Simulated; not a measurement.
## Electronic structure of ClGeH3O in real space

Input

```
crystal:
  periodic: [false, false, false]
  atoms:
    - { symbol: Ge, position_ang: [0.0, 0.0, 0.0] }
    - { symbol: H, position_ang: [0.0, 0.0, 1.55] }
    - { symbol: O, position_ang: [1.6691, 0.0, -0.5894] }
    - { symbol: H, position_ang: [1.9855, -0.9521, -0.7061] }
    - { symbol: H, position_ang: [-0.73, 1.2648, -0.5162] }
    - { symbol: Cl, position_ang: [-1.0456, -1.8115, -0.7393] }
basis:
  gaussian: { orbitals: def2-SVP }
hamiltonian:
  xc: hf
relax:
  f_tol: 0.02
  max_steps: 40
output:
  orbitals: {}
```

Run with:

```sh
dft run input.yaml --threads 1 --pin off --max-ram 2048MiB --backend cpu --events-out ev --progress --plain --runs-dir out
```

The fields are those of the run's last geometry, not of the input's.

All numbers below come from an electronic-structure code, RHF/def2-SVP.

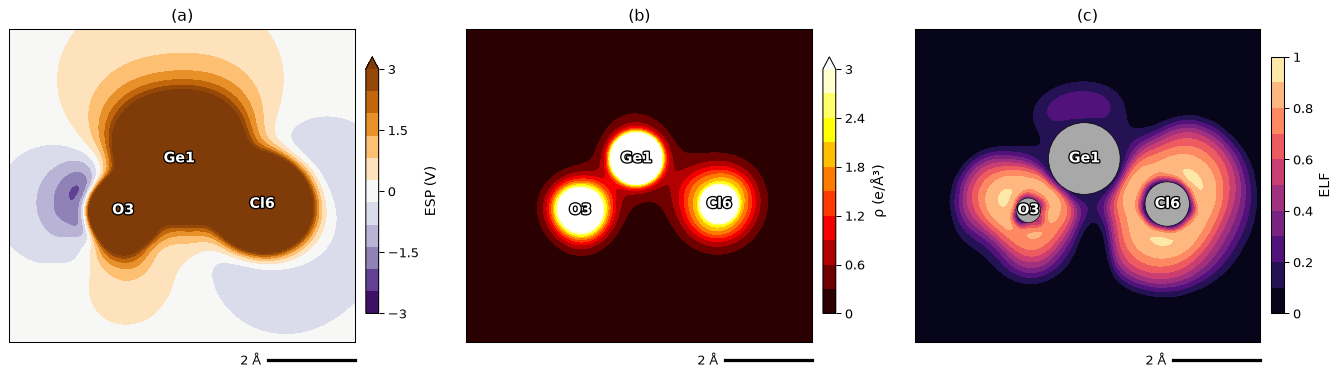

Figure 1. (a) molecular electrostatic potential; (b) total electron density; (c) ELF on the plane of atoms O3, Ge1 and Cl6. Grey discs cover the atomic cores in the ELF map.

Question: What does the map show?

Answer:
- The section cuts through Ge, O and Cl sites.
- Ge–O (1.75 Å): ρ at the midpoint is about 1 e/Å³; the ELF peaks at about 0.85 in the valence shell of O, 0.6 Å from its nucleus, and is about 0.35 at the midpoint.
- Ge–Cl (2.17 Å): ρ is about 0.71 e/Å³ halfway, with its minimum of 0.63 e/Å³ about 0.9 Å from Ge; the ELF peaks at about 0.85 in the valence shell of Cl, 0.9 Å from its nucleus, and is about 0.70 at the midpoint.
- The ELF also peaks beside Cl6 and O3, away from the bonds: lone-pair regions.
- In this plane, outside the dense part of the molecule, the potential is most negative (−2.0 V) near O3.

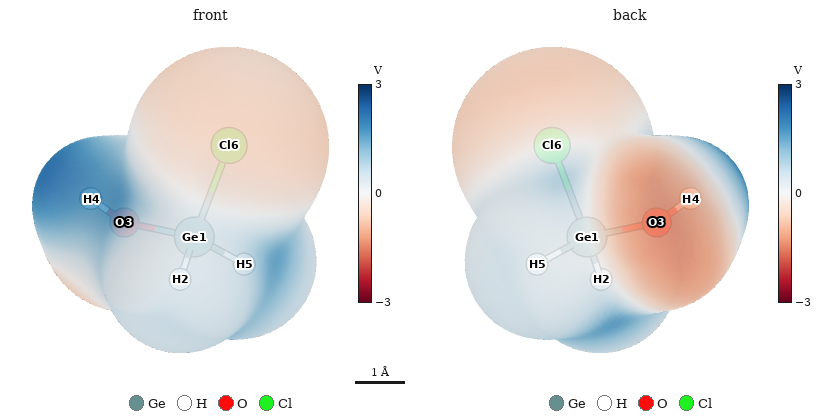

Figure 2. The electrostatic potential painted on the density surface at 0.001 e/bohr³, seen from the front and from behind; the colour scale runs from red (negative) to blue (positive).

Question: Which sites attract a positive test charge, and which a negative one?

Answer: A positive charge is drawn to the negative regions and a negative charge to the positive ones. The most negative region (about −1.4 V) lies over O3, the most positive (about +2.2 V) over H4. O3 is a likely acceptor of a hydrogen bond.

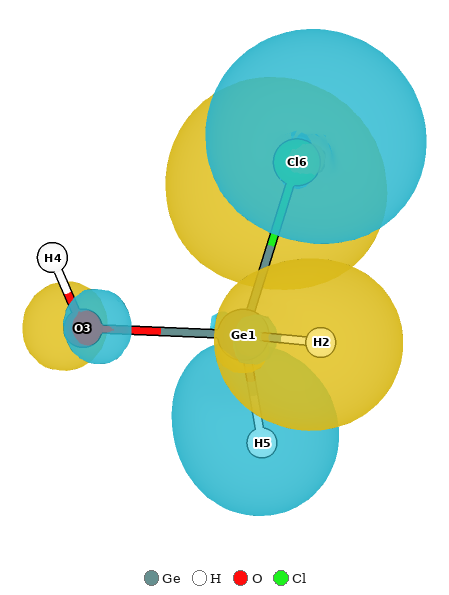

Figure 3. The HOMO at ±0.1 Å⁻³ᐟ² (yellow and cyan are the two phases), seen at a tilt.

Question: Where does this orbital lie, and at what energy?

Answer: Its weight (Hirshfeld) is mainly on Cl6 (about 65 %), Ge1 (about 15 %), H2 (about 10 %) and H5 (about 5 %). Its energy is −12.05 eV.

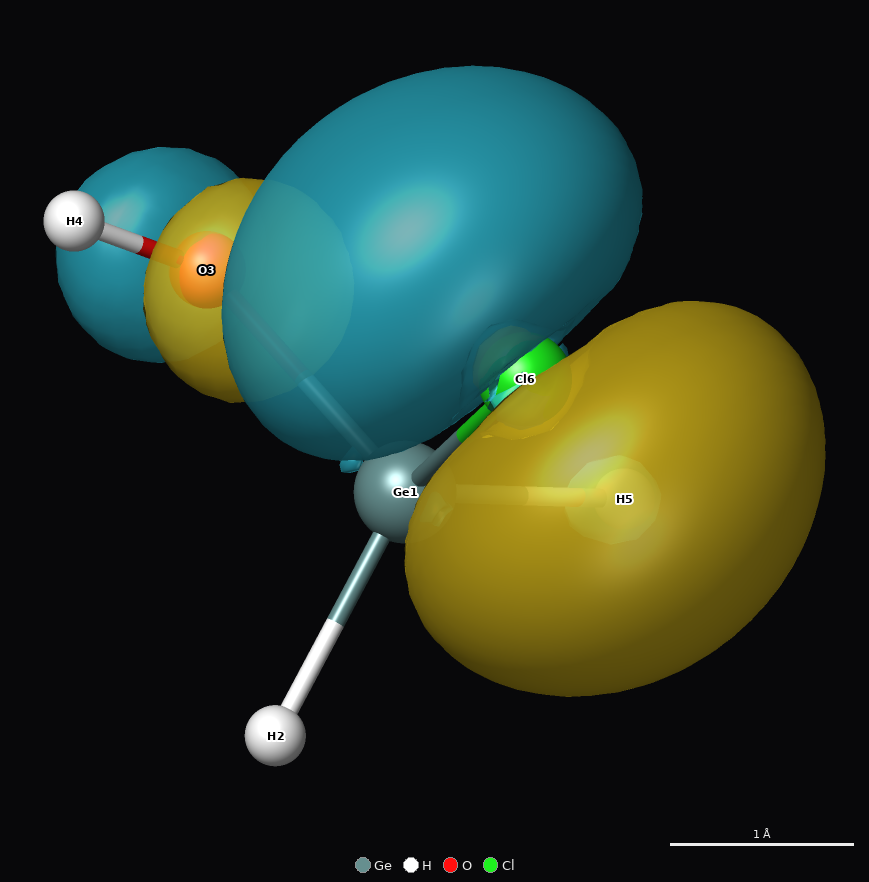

Figure 4. The HOMO−1 at ±0.1 Å⁻³ᐟ² (yellow and cyan are the two phases), seen at an oblique angle.

Question: Where does this orbital lie, and at what energy?

Answer: Its weight (Hirshfeld) is mainly on Cl6 (about 85 %) and O3 (about 5 %); largely a lone pair of Cl6. Its energy is −12.38 eV.

Time and hardware: the run behind this (6 atoms in its input) took 11 s on one thread of Arm Neoverse V2, with a peak memory of 0.15 GiB. The host was shared, and the program was a development build.
